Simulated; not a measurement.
# Stack of 1T-CaBr2 under 1T-PbCl2, shifted by a third of the diagonal in a perpendicular field

Aim: how the stack of 1T-CaBr2 under 1T-PbCl2, shifted by a third of the diagonal screens a field along its normal, and what the field does to its bands. A positive field points along +c.

Program: an electronic-structure code. Level of theory: plane-wave DFT, PBE-D3(BJ), built-in PAW. Results are calculated unless marked as measured.

## Step 1: Starting point

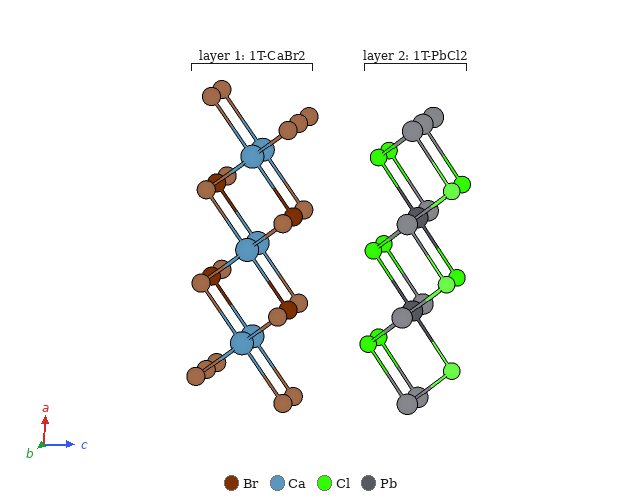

The starting structure, seen from the side, with the c axis across the page (bromine brown, calcium blue, chlorine green, lead dark grey). 2×1×1 cells are drawn. Some periodic images of atoms are drawn too.

The cell holds 6 atoms: 2 Br, 1 Ca, 2 Cl and 1 Pb. Its edges and angles: a = 3.822 Å, b = 3.822 Å, c = 49.168 Å, α = 90.0°, β = 90.0°, γ = 120.0°. Regions: layer 1: 1T-CaBr2, 3 atoms (2 Br and 1 Ca); layer 2: 1T-PbCl2, 3 atoms (2 Cl and 1 Pb). Vacuum lies along c.

## Step 2: Relaxing the slab

The starting cell is a guess, so the in-plane lattice and the atoms are relaxed first, with the slab cut off from its images along the normal.

Contents of input.yaml:

```yaml
crystal:
  lattice:
    - [3.822321, 0.0, 0.0]
    - [-1.9111605, 3.3102270874, 0.0]
    - [0.0, 0.0, 49.1682363288]
  atoms:
    - { symbol: Br, position: [0.6666666667, 0.3333333333, 0.4077835915] }
    - { symbol: Ca, position: [0.0, 0.0, 0.4385343899] }
    - { symbol: Br, position: [0.3333333333, 0.6666666667, 0.4692851883] }
    - { symbol: Cl, position: [0.0, 0.0, 0.5333509395] }
    - { symbol: Pb, position: [0.3333333333, 0.6666666667, 0.562783674] }
    - { symbol: Cl, position: [0.6666666667, 0.3333333333, 0.5922164085] }
  periodic: [true, true, false]
kpoints:
  mp_grid: { grid: [12, 12, 1] }
hamiltonian:
  xc: pbe
  dispersion: d3bj
scf:
  occupations: { method: fermi_dirac, width: 0.05 }
  convergence: { dr2_threshold: 1.0e-09 }
relax:
  f_tol: 0.004
  max_steps: 90
  cell: {}
output:
  write_potential: true
  write_density: true
  volumetric_format: npy
```

On the command line:

```
$ dft run input.yaml --threads 2 --pin off --max-ram 4096MiB --backend cpu --events-out ev --progress --plain --runs-dir out
```

Numbers of over 12 decimals in the logs are rounded to 6 here.

The program printed:

```text
Warning: relax.cell: scf.convergence.dr2_threshold = 1e-9 eV is looser than the 1.65017574151e-10 eV advised for a relaxation that steers and ends on the stress (1e-10 eV for each atom of the cell: 6, times the square of relax.cell.stress_2d_tol = 0.05 N/m over 19.1 Å (the atoms' height at the walk's start and 5 Å past either face), 2.622e-2 GPa, over a crystal's default 0.05). What an SCF threshold leaves in a stress goes as its square root, and in the free energy as the threshold itself, and one threshold admits the most on a small cell: [figures from the program's tests cut] Set scf.convergence.dr2_threshold to 1.65017574151e-10 eV or tighter. [rest of the remark cut]
Engine: dft, x86_64-unknown-linux-gnu
Pseudopotentials: kind: paw
Pseudopotential: Br, paw, valence charge 7, recommended cutoff 420 eV (normal), Br.paw
Pseudopotential: Ca, paw, valence charge 10, recommended cutoff 420 eV (normal), Ca.paw
Pseudopotential: Cl, paw, valence charge 7, recommended cutoff 420 eV (normal), Cl.paw
Pseudopotential: Pb, paw, valence charge 14, recommended cutoff 420 eV (normal), Pb.paw
Functional definition: PBE
  parameter kappa = 0.804
  parameter beta = 0.066725
  exchange = pbe_x(kappa = kappa, mu = beta*pi^2/3)
  correlation = pbe_c(beta = beta)
Crystal: 6 atoms, lattice volume = 622.113 Å³
Basis set: ecut = 420 eV, 12177 PW (Γ), exchange–correlation on 54×54×720 points (8 copies of the dense FFT grid, shifted against one another)
Bands: 32, of which v1, the nominal top of the filled ones, is band 26 counted from 1 (25 counted from 0)
Symmetry: 6 space group operations
Space group: P3m1 (ITA 156), of the structure as read, at distance tolerance 8.5e-5 Å
k-points: 19 of 144 (time reversal used)
Non-local potential: Br, projectors of the file, l = 0: 2, l = 1: 2, l = 2: 2
Non-local potential: Ca, projectors of the file, l = 0: 3, l = 1: 2, l = 2: 2
Non-local potential: Cl, projectors of the file, l = 0: 2, l = 1: 2, l = 2: 2
Non-local potential: Pb, projectors of the file, l = 0: 2, l = 1: 2, l = 2: 2, l = 3: 2
PAW form: soft (Blöchl's): semilocal exchange-correlation on the pseudo side does not see the compensation charge
PAW one-centre angular grid: Br, 110 points (default); XC on 64 Gauss nodes
PAW one-centre angular grid: Ca, 110 points (default); XC on 64 Gauss nodes
PAW one-centre angular grid: Cl, 110 points (default); XC on 64 Gauss nodes
PAW one-centre angular grid: Pb, 590 points (default); XC on 64 Gauss nodes
Initial density: superposition of atomic densities (neutral atoms: chi_scale 0, normalization atom), corrected by the library's trained network
Initial wavefunctions: pseudopotential atomic-orbital guess
Functional: x = pbe(κ = 0.804, μ = 0.219515), c = pbe(β = 0.066725)
SCF iter   1: F=—  HF=-21457.456487 eV  |F-HF|=—  |Δ(HF+E_count)|=         —  Δρ=7.85e-4  dr2=6.64e-3  ethr=1.77e-3  ⟨swp⟩=23.9  Hψ=6507  notcnv=0  defer=5
preconditioner: auto → Resta (q_TF=auto, 1.804 Å⁻¹)  ε∞=1.5  [insulator: Δε(μ)=2.678 eV  Ē_g=14.616 eV  σ=0.050 eV  W_gap=1.00  n_scr=28 (ndim 8)  ℏωp=10.5 eV  f_vac=0.741  D(μ)=0.00/eV (n_scr^D=0)  ε∞_Penn≈1.5  vacuum switching on, ρ_ref=1.5e-2 e/Å³]
SCF iter   2: F=—  HF=-21457.458791 eV  |F-HF|=—  |Δ(HF+E_count)|=   2.30e-3  Δρ=4.12e-4  dr2=2.31e-3  ethr=1.28e-5  ⟨swp⟩=3.4  Hψ=1812  notcnv=0  defer=23
SCF iter   3: F=—  HF=-21457.458884 eV  |F-HF|=—  |Δ(HF+E_count)|=   9.24e-5  Δρ=2.77e-4  dr2=2.13e-3  ethr=4.43e-6  ⟨swp⟩=3.0  Hψ=1152  notcnv=0  defer=23
SCF iter   4: F=—  HF=-21457.458705 eV  |F-HF|=—  |Δ(HF+E_count)|=   1.79e-4  Δρ=1.09e-4  dr2=2.17e-4  ethr=4.10e-6  ⟨swp⟩=2.6  Hψ=949  notcnv=0  defer=23
SCF iter   5: F=—  HF=-21457.458713 eV  |F-HF|=—  |Δ(HF+E_count)|=   8.07e-6  Δρ=4.41e-5  dr2=1.19e-5  ethr=4.18e-7  ⟨swp⟩=2.9  Hψ=1067  notcnv=0  defer=23
SCF iter   6: F=—  HF=-21457.458721 eV  |F-HF|=—  |Δ(HF+E_count)|=   7.50e-6  Δρ=1.61e-5  dr2=1.15e-6  ethr=2.29e-8  ⟨swp⟩=3.2  Hψ=1272  notcnv=0  defer=23
SCF iter   7: F=—  HF=-21457.458772 eV  |F-HF|=—  |Δ(HF+E_count)|=   5.17e-5  Δρ=3.28e-6  dr2=1.64e-7  ethr=2.22e-9  ⟨swp⟩=2.6  Hψ=1182  notcnv=0  defer=24
SCF iter   8: F=—  HF=-21457.458772 eV  |F-HF|=—  |Δ(HF+E_count)|=   4.33e-8  Δρ=1.47e-6  dr2=2.90e-8  ethr=3.15e-10  ⟨swp⟩=3.4  Hψ=1322  notcnv=0  defer=24
SCF iter   9: F=—  HF=-21457.458772 eV  |F-HF|=—  |Δ(HF+E_count)|=   3.12e-8  Δρ=5.98e-7  dr2=2.11e-9  ethr=5.57e-11  ⟨swp⟩=2.8  Hψ=1016  notcnv=0  defer=25
SCF iter  10: F=-21457.458772 eV  HF=-21457.458772 eV  |F-HF|=7.20e-10  |Δ(HF+E_count)|=   1.32e-8  Δρ=1.95e-7  dr2=3.39e-10  ethr=1.92e-12  ⟨swp⟩=11.7  Hψ=5105  notcnv=0
SCF 1 converged in 10 iterations: F = -21457.458772 eV  dr2 = 3.39e-10
  greatest PAW one-centre occupation: 0.995 electrons in one spin orbital (limit 2), on the Ca atom at site 1 (counted from 0), in its partial waves of l = 0
relax step   1: F+E_penalty+E_count = -21457.45877241 eV  Δ(F+E_penalty+E_count) = +0.000e0 eV  max|allowed force component| = 2.628e0 eV/Å  Δτ_max = 0.0000 Å  P = +20.683 N/m  Ω = 622.113 Å³  fix = [c, alpha, beta]  reactions: c +0.000 N/m  (10 SCF iters, accepted)
Crystal: 6 atoms, lattice volume = 643.767 Å³
Basis set: ecut = 420 eV, 12693 PW (Γ), exchange–correlation on 54×54×720 points (8 copies of the dense FFT grid, shifted against one another)
Initial density: handed on by an earlier stage of this run
Initial wavefunctions: those handed on with the density
iter 1 solved again at ethr=5.36e-4 eV; its pass at ethr=3.10e-3 eV (dr2=2.79e-1 eV) is discarded
SCF iter   1: F=—  HF=-21458.836048 eV  |F-HF|=—  |Δ(HF+E_count)|=         —  Δρ=3.21e-3  dr2=2.80e-1  ethr=5.36e-4  ⟨swp⟩=2.0  Hψ=5088  notcnv=0
preconditioner: auto → Resta (q_TF=auto, 1.794 Å⁻¹)  ε∞=1.5  [insulator: Δε(μ)=3.403 eV  Ē_g=14.216 eV  σ=0.050 eV  W_gap=1.00  n_scr=28 (ndim 8)  ℏωp=10.3 eV  f_vac=0.736  D(μ)=0.00/eV (n_scr^D=0)  ε∞_Penn≈1.5  vacuum switching on, ρ_ref=1.5e-2 e/Å³]
SCF iter   2: F=—  HF=-21458.763338 eV  |F-HF|=—  |Δ(HF+E_count)|=   7.27e-2  Δρ=1.40e-3  dr2=1.97e-2  ethr=5.36e-4  ⟨swp⟩=4.1  Hψ=1476  notcnv=0  defer=8
SCF iter   3: F=—  HF=-21458.759166 eV  |F-HF|=—  |Δ(HF+E_count)|=   4.17e-3  Δρ=6.09e-4  dr2=2.53e-3  ethr=3.79e-5  ⟨swp⟩=2.9  Hψ=1288  notcnv=0  defer=21
SCF iter   4: F=—  HF=-21458.759608 eV  |F-HF|=—  |Δ(HF+E_count)|=   4.43e-4  Δρ=3.46e-4  dr2=3.68e-3  ethr=4.86e-6  ⟨swp⟩=3.0  Hψ=1158  notcnv=0  defer=21
SCF iter   5: F=—  HF=-21458.759182 eV  |F-HF|=—  |Δ(HF+E_count)|=   4.26e-4  Δρ=9.35e-5  dr2=6.79e-5  ethr=4.86e-6  ⟨swp⟩=2.7  Hψ=912  notcnv=0  defer=21
[...]
relax step   5: F+E_penalty+E_count = -21459.37031512 eV  Δ(F+E_penalty+E_count) = -1.948e-2 eV  max|allowed force component| = 6.857e-2 eV/Å  Δτ_max = 0.1354 Å  P = +0.242 N/m  Ω = 777.183 Å³  energy of the carried Pulay correction = -2.728e-3 eV  fix = [c, alpha, beta]  reactions: c +0.000 N/m  (9 SCF iters, accepted)
relax step   6: F+E_penalty+E_count = -21459.37203434 eV  Δ(F+E_penalty+E_count) = -1.719e-3 eV  max|allowed force component| = 4.630e-2 eV/Å  Δτ_max = 0.0210 Å  P = -0.074 N/m  Ω = 777.457 Å³  energy of the carried Pulay correction = -2.732e-3 eV  fix = [c, alpha, beta]  reactions: c -0.000 N/m  (8 SCF iters, accepted)
relax step   7: F+E_penalty+E_count = -21459.37247787 eV  Δ(F+E_penalty+E_count) = -4.435e-4 eV  max|allowed force component| = 7.252e-3 eV/Å  Δτ_max = 0.0244 Å  P = +0.001 N/m  Ω = 777.517 Å³  energy of the carried Pulay correction = -2.733e-3 eV  fix = [c, alpha, beta]  reactions: c +0.000 N/m  (8 SCF iters, accepted)
relax step   8: F+E_penalty+E_count = -21459.37248595 eV  Δ(F+E_penalty+E_count) = -8.081e-6 eV  max|allowed force component| = 9.246e-4 eV/Å  Δτ_max = 0.0009 Å  P = +0.002 N/m  Ω = 777.401 Å³  energy of the carried Pulay correction = -2.731e-3 eV  fix = [c, alpha, beta]  reactions: c +0.000 N/m  (6 SCF iters, accepted)
relax step   9: F+E_penalty+E_count = -21459.37892806 eV  Δ(F+E_penalty+E_count) = -6.442e-3 eV  max|allowed force component| = 9.357e-4 eV/Å  Δτ_max = 0.0000 Å  P = +0.105 N/m  Ω = 777.401 Å³  fix = [c, alpha, beta]  reactions: c +0.000 N/m  stress off target by 1.05e-1 N/m on what of the cell is left free  SCF on the basis re-selected at this cell (its energy is not comparable with the rows above)  (7 SCF iters)
relax step  10: F+E_penalty+E_count = -21459.37910791 eV  Δ(F+E_penalty+E_count) = -1.799e-4 eV  max|allowed force component| = 1.401e-3 eV/Å  Δτ_max = 0.0085 Å  P = +0.031 N/m  Ω = 779.807 Å³  energy of the carried Pulay correction = -3.439e-5 eV  fix = [c, alpha, beta]  reactions: c +0.000 N/m  (8 SCF iters, accepted)
relax step  11: F+E_penalty+E_count = -21459.37912388 eV  Δ(F+E_penalty+E_count) = -1.597e-5 eV  max|allowed force component| = 1.095e-3 eV/Å  Δτ_max = 0.0083 Å  P = -0.001 N/m  Ω = 781.162 Å³  energy of the carried Pulay correction = -5.388e-5 eV  fix = [c, alpha, beta]  reactions: c -0.000 N/m  (8 SCF iters, accepted)
iter 1 solved again at ethr=2.30e-6 eV; its pass at ethr=3.10e-3 eV (dr2=1.20e-3 eV) is discarded
SCF iter   1: F=—  HF=-21459.379451 eV  |F-HF|=—  |Δ(HF+E_count)|=         —  Δρ=4.02e-6  dr2=2.63e-8  ethr=2.30e-6  ⟨swp⟩=4.4  Hψ=8017  notcnv=0
eigensolver tolerance schedule: the retry pair's looser diagonalisation over-reported the residual by 45436.69 of it (diagonalisation noise at an unbounded share of the residual, at the tolerance the schedule requests for it); recorded, not acted on — ethr = c·dr2/N_el stays at c = 1.0e-1
preconditioner: auto → Resta (q_TF=auto, 1.737 Å⁻¹)  ε∞=1.5  [insulator: Δε(μ)=3.125 eV  Ē_g=12.191 eV  σ=0.050 eV  W_gap=1.00  n_scr=68 (ndim 8)  ℏωp=8.8 eV  f_vac=0.745  D(μ)=0.00/eV (n_scr^D=0)  ε∞_Penn≈1.5  vacuum switching on, ρ_ref=1.1e-2 e/Å³]
SCF iter   2: F=—  HF=-21459.379158 eV  |F-HF|=—  |Δ(HF+E_count)|=   2.93e-4  Δρ=2.09e-6  dr2=9.89e-9  ethr=5.06e-11  ⟨swp⟩=6.1  Hψ=2750  notcnv=0
SCF iter   3: F=—  HF=-21459.379166 eV  |F-HF|=—  |Δ(HF+E_count)|=   7.57e-6  Δρ=1.38e-6  dr2=2.65e-9  ethr=1.90e-11  ⟨swp⟩=2.0  Hψ=1079  notcnv=0
SCF iter   4: F=-21459.379178 eV  HF=-21459.379177 eV  |F-HF|=7.33e-7  |Δ(HF+E_count)|=   1.18e-5  Δρ=2.37e-7  dr2=8.65e-10  ethr=1.92e-12  ⟨swp⟩=17.2  Hψ=5521  notcnv=0
SCF 12 converged in 4 iterations: F = -21459.379178 eV  dr2 = 8.65e-10
relax step  12: F+E_penalty+E_count = -21459.37917817 eV  Δ(F+E_penalty+E_count) = -5.429e-5 eV  max|allowed force component| = 1.100e-3 eV/Å  Δτ_max = 0.0000 Å  P = -0.001 N/m  Ω = 781.162 Å³  fix = [c, alpha, beta]  reactions: c -0.000 N/m  stress off target by 1.49e-3 N/m on what of the cell is left free  SCF on the basis re-selected at this cell (its energy is not comparable with the rows above)  (4 SCF iters)
basis re-selected at this cell: Δ(F+E_penalty+E_count) = -5.429e-5 eV, ΔP = -0.000 N/m vs the last step (what re-selecting the basis moved, of the pressure what is left beyond the Pulay correction that the steps carried, after the strain that the cell walked since its last selection, with what the two solves' SCF thresholds leave and, on support functions, any second-order correction that the steps lacked; it is no m [...]
WARN: The output density's exchange-correlation potential varies sharply where the density is thin. Do not read a vacuum level from v_tot or v_xc, or from such a field of the output density. On a cell that repeats whose density bears no net charge and no dipole along the vacuum's axis use v_es (v_loc + v_h of the components); under efield.dipole_correction with no amplitude use v_es + v_field, which holds any externa [...]
SCF converged after 4 iterations
Free energy (F): -21459.379178 eV
Harris-Foulkes:  -21459.379177 eV  (|F-HF|=7.33e-7)
Internal energy: -21459.379178 eV  (E = F + TS)
E sigma→0 (E₀):  -21459.379178 eV
Fermi energy:    -5.682378 eV
--- Per-component energies (eV) ---
  E_band       = -883.060582
  E_kinetic    = 1152.810092
  E_local      = -135385.344419  (includes V_loc(G=0)·N_el)
  E_nonlocal   = 611.122024
  E_hartree    = 66951.971876
  E_xc         = -1102.794026
  E_vxc        = -756.236162  (∫ρ·V_xc dr)
  E_paw        = -17071.747571  (= ΣΔE_a)
  E_vpaw       = -409.360069  (= ΣTr[D̂ρ^β])
  E_aug_tail   = 0.000223  (compensation charges beyond the density's cutoff)
  E_ewald      = 63385.754003
  E_disp       = -1.151380  (pairwise vdW)
  E_smearing   = -0.000000  (= −TS)
  E_closure    = -0.000000  (closes the sum)
  Σ components = -21459.379178   (vs F -21459.379178, Δ=0.00e0)
--- Forces (eV/Å), atoms counted from 1 ---
  atom   1  Br     0.00000000     0.00000000     0.00042723
  atom   2  Ca     0.00000000    -0.00000000     0.00053097
  atom   3  Br     0.00000000    -0.00000000    -0.00110026
  atom   4  Cl     0.00000000     0.00000000     0.00047606
  atom   5  Pb    -0.00000000    -0.00000000    -0.00043941
  atom   6  Cl     0.00000000     0.00000000     0.00010360
  max |Σ_I F_I| component: 1.82e-6 eV/Å
--- 2D stress c σ (N/m, compression-positive) ---
       -0.001485       0.000000       0.000000
        0.000000      -0.001485       0.000000
        0.000000       0.000000      -0.000000
  P = ½ c Tr σ = -0.0015 N/m
--- Band table (eV; the first three rows and the last of 19) ---
  k-point 0: bands = [... 22 lower, -8.0413, -7.6546, -7.6546, -7.4725, -4.1802, -2.3907, -2.3907, -2.2285, ... 2 higher]
  k-point 1: bands = [... 22 lower, -7.9127, -7.7734, -7.6897, -7.4543, -4.0140, -2.5371, -2.3340, -2.0742, ... 2 higher]
  k-point 2: bands = [... 22 lower, -8.0601, -7.7833, -7.6736, -7.4770, -3.6452, -2.7040, -2.1901, -2.1465, ... 2 higher]
  k-point 18: bands = [... 22 lower, -8.2035, -8.1434, -8.0750, -7.3051, -2.3332, -2.3123, -1.9120, -1.5946, ... 2 higher]
--- Relaxed structure (10 steps of the walk, 10 accepted, 2 SCFs on fresh bases) ---
  F+E_penalty+E_count = -21459.37917817 eV   max|allowed force component| = 1.100e-3 eV/Å   (the final SCF, on the basis selected at the relaxed cell)
  cell:  # Å, volume = 781.1617 Å³
    - [4.283146, 0, 0]
    - [-2.141573, 3.709313, 0]
    - [0, 0, 49.1682363288]
  atoms:
    - { symbol: Br, position: [0.666667, 0.333333, 0.408496] }
    - { symbol: Ca, position: [2.308787085977811e-18, 0, 0.439934] }
    - { symbol: Br, position: [0.333333, 0.666667, 0.471075] }
    - { symbol: Cl, position: [-5.161427695022029e-18, 0, 0.530221] }
    - { symbol: Pb, position: [0.333333, 0.666667, 0.561384] }
    - { symbol: Cl, position: [0.666667, 0.333333, 0.592844] }
```

Wall time 15 min (2 threads of Intel Xeon at 2.50GHz (Skylake/Cascade Lake), shared host); peak memory 1.1 GiB; 26 min of CPU time.

The steps of the relaxation:

```tsv
step	energy less that of the first step (eV)	largest force component (eV/Å)	volume (Å³)
1	0.0000	2.6277	622.11
2	-1.3005	0.8391	643.77
3	-1.7461	0.2569	694.27
4	-1.8921	0.1321	747.21
5	-1.9115	0.0686	777.18
6	-1.9133	0.0463	777.46
7	-1.9137	0.0073	777.52
8	-1.9137	0.0009	777.40
9*	-1.9202	0.0009	777.40
10	-1.9203	0.0014	779.81
11	-1.9204	0.0011	781.16
12*	-1.9204	0.0011	781.16
```

Relaxation steps marked * repeat the geometry before them on a plane-wave basis chosen anew for their cell, so energy and pressure can jump there.

The run keeps the 6 symmetry operations that it works with, so distortions that break them were not tested.

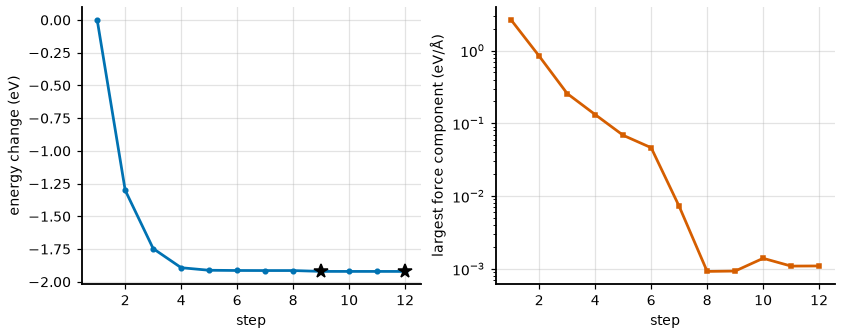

Energy and largest force along the relaxation. Stars mark steps on a basis chosen anew.

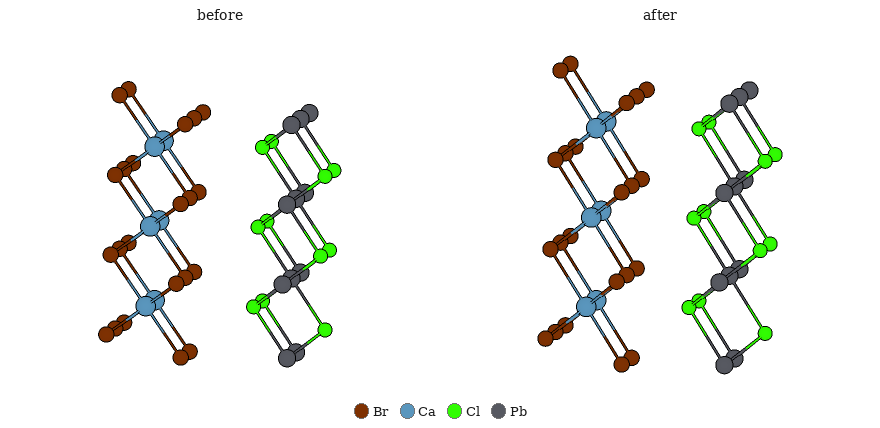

The structure before and after the relaxation, drawn at the same scale.

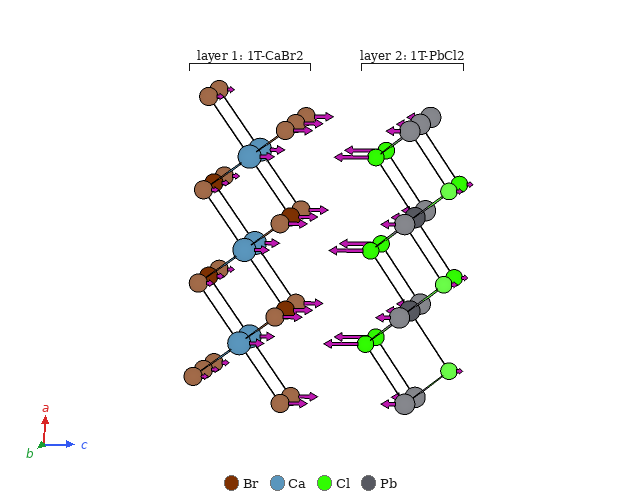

Displacements in the relaxation, exaggerated, measured against the changing cell; the longest in the cell stands for 0.15 Å. 2×1×1 cells are drawn. Some periodic images of atoms are drawn too.

```tsv
cell as run	before	after	change
a (Å)	3.822	4.283	+12.1 %
b (Å)	3.822	4.283	+12.1 %
```

The atoms that moved most (Å, along periodic axes as changes of fractional coordinates times the final cell, across vacuum about the mean position):

```tsv
atom	dx	dy	dz	length
Cl4	0.000	0.000	-0.154	0.154
Br3	0.000	0.000	0.088	0.088
Ca2	0.000	0.000	0.069	0.069
Pb5	0.000	0.000	-0.069	0.069
Br1	0.000	0.000	0.035	0.035
Cl6	0.000	0.000	0.031	0.031
```

Final coordinates:

```xyz
6
Lattice="4.2831 0.0000 0.0000 -2.1416 3.7093 0.0000 0.0000 0.0000 49.1682" Properties=species:S:1:pos:R:3
Br    2.1416    1.2364   20.0850
Ca    0.0000    0.0000   21.6308
Br    0.0000    2.4729   23.1619
Cl    0.0000    0.0000   26.0700
Pb    0.0000    2.4729   27.6023
Cl    2.1416    1.2364   29.1491
```

Numbers from this step:

```
gap on the k-mesh : 3.125 eV
```

The lattice constant a goes from 3.822 to 4.283 Å.

(Continued in part 2 of 2.)

[Logs are printed without paths, hosts, clocks, repeated set-up lines and the standing remarks that a program may print on its own settings, such as how far it seeks lower states.]

[Hosts, paths, dates, database ids (printed as entryN), source tags and the programs' standing remarks are cut or masked in the printed files.]

[Maps of the electrostatic potential energy from the program leave out the sawtooth potential of an applied field or a dipole correction, so their vacuum need not be flat; planar profiles and work functions include it.]
